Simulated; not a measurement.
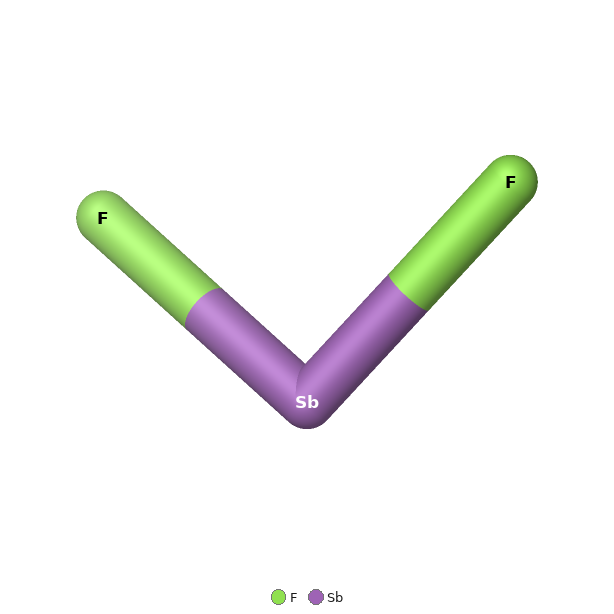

The picture shows the input geometry.

Input:

```yaml
crystal:
  periodic: [false, false, false]
  atoms:
    - {symbol: F, position_ang: [-0.894014, 1.082283, -0.380204]}
    - {symbol: Sb, position_ang: [-0.371237, -0.745848, -0.281349]}
    - {symbol: F, position_ang: [1.254251, -0.401236, 0.648254]}
basis:
  gaussian: {orbitals: def2-SVP}
magnetization: {spin_polarized: true, initial_magnetization: 1}
hamiltonian: {xc: {name: r2SCAN}}
correlation: {method: rpa}
md: {timestep: 2 fs, n_steps: 30, ensemble: nve, temperature: 300, initial_velocities: maxwell_boltzmann, seed: 420}
```

It was started with:

```sh
dft run in.yaml --threads 2 --pin off --events-out ev --progress --plain --max-ram 32768MiB --backend cpu
```

Output:

```
Error: forces are implemented only for Hartree–Fock and Kohn–Sham states of molecules, for MP2, coupled cluster and FCI on these and for active spaces without a correction or with SC-NEVPT2: ask for no forces
```

The program refused the input.

The run behind this (3 atoms in its input) lasted 0.05 s of wall time on 2 threads (processor not recorded). The program was a development build.
